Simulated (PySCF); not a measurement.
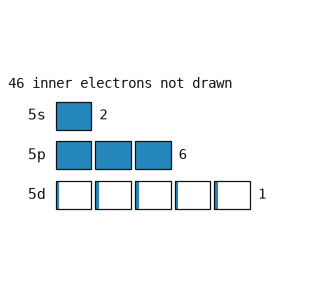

**Figure 1.** The outer shells of the nominal configuration: a box for each of the 2l + 1 orbitals, shaded by the share of the shell that is filled, with the electron count at the right.

# Atomic calculation for Cs

Cs, configuration 1s2 2s2 2p6 3s2 3p6 3d10 4s2 4p6 4d10 5s2 5p6 5d1, multiplicity 2. Computed at this level: unrestricted MN15, ANO-RCC-VTZP, spin-free X2C-1e, Gaussian nucleus (PySCF).

### The input
```python
from pyscf import gto, scf, dft, mp, cc
import basis_set_exchange as bse
mol = gto.M(atom="Cs 0 0 0", charge=0, spin=1, symmetry="D2h",
            basis=gto.basis.parse(bse.get_basis("ANO-RCC-VTZP", elements=["Cs"], fmt="nwchem")),
            nucmod="G")
mf = dft.UKS(mol, xc="MN15").sfx2c1e()
mf.irrep_nelec = {'Ag': (9, 9), 'B1g': (3, 2), 'B2g': (2, 2), 'B3g': (2, 2), 'B1u': (4, 4), 'B2u': (4, 4), 'B3u': (4, 4)}
mf.kernel()
```

The script is an equivalent of what the driver set up; the driver started from orbitals of its own, so the log can be shorter than this script's would be, and it computed the properties (radii, ⟨L²⟩, response) afterwards. It held the occupations shell by shell, which the script's counts by irreducible representation don't always enforce.

### Log (extracts)
```
damping factor = 0
level_shift factor = 0
DIIS = <class 'pyscf.scf.diis.CDIIS'>
diis_start_cycle = 1
diis_space = 10
diis_damp = 0
SCF conv_tol = 1e-09
SCF conv_tol_grad = None
number electrons alpha = 28  beta = 27
XC functionals = MN15
    H. S. Yu, X. He, S. L. Li, and D. G. Truhlar.,  Chem. Sci. 7, 5032-5051 (2016)
    H. S. Yu, X. He, S. L. Li, and D. G. Truhlar.,  Chem. Sci. 7, 5032-5051 (2016)
cycle= 1 E= -7791.24968966375  delta_E= -0.0207  |g|= 0.0367  |ddm|= 0.151
cycle= 2 E= -7791.2502080334  delta_E= -0.000518  |g|= 0.0255  |ddm|= 0.0485
cycle= 3 E= -7791.25042080923  delta_E= -0.000213  |g|= 0.0013  |ddm|= 0.0147
cycle= 4 E= -7791.25042232041  delta_E= -1.51e-06  |g|= 0.000251  |ddm|= 0.00187
cycle= 5 E= -7791.25042242333  delta_E= -1.03e-07  |g|= 1.83e-05  |ddm|= 0.000612
cycle= 6 E= -7791.25042242376  delta_E= -4.29e-10  |g|= 2.68e-06  |ddm|= 3.56e-05
converged SCF energy = -7791.25042242376  <S^2> = 0.75061884  2S+1 = 2.0006187
```

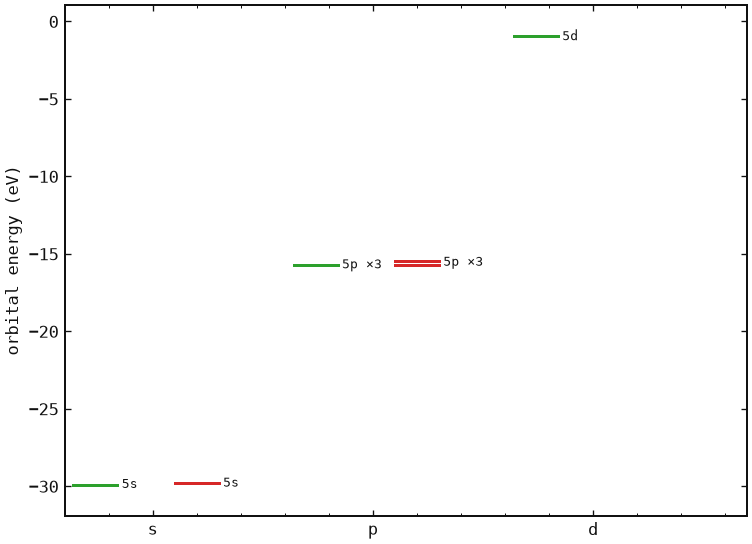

**Figure 2.** Orbital energies of the mean field, from the top down to −29.9 eV, by angular momentum, α spin at the left of each column and β at the right; ×n counts the orbitals under one label. The highest filled orbital is 5d α at −0.953 eV, the lowest empty one s α at −0.759 eV.

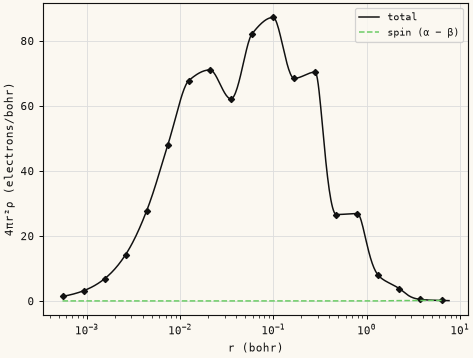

**Figure 3.** Spherically averaged radial density 4πr²ρ of the mean field and its spin part; markers are the stored points, which are sparse, and the line is a monotone interpolation between them. The largest stored value is 87.2 electrons/bohr at r = 0.099 bohr. Root-mean-square radii of the shells: 4s 0.743, 4p 0.791, 4d 0.903, 5s 1.86, 5p 2.22, 5d 6.51 bohr.

### Results in brief

- outcome: converged
- total energy: −7791.2504 hartree
- ⟨S²⟩: 0.751
- ⟨L²⟩: 6.01
- SCF iterations: 6
- hardware: 1 CPU thread, shared host
- CPU time: 74 s (integrals apart)

### Remarks

Radii and densities are those of the two-component orbitals, without the picture-change correction, so the innermost s shells come out slightly too small (about 1 % for 1s near Z = 40, more for heavier atoms). This is not the ground configuration of the species. Limits: unstable response matrix: no polarizability.
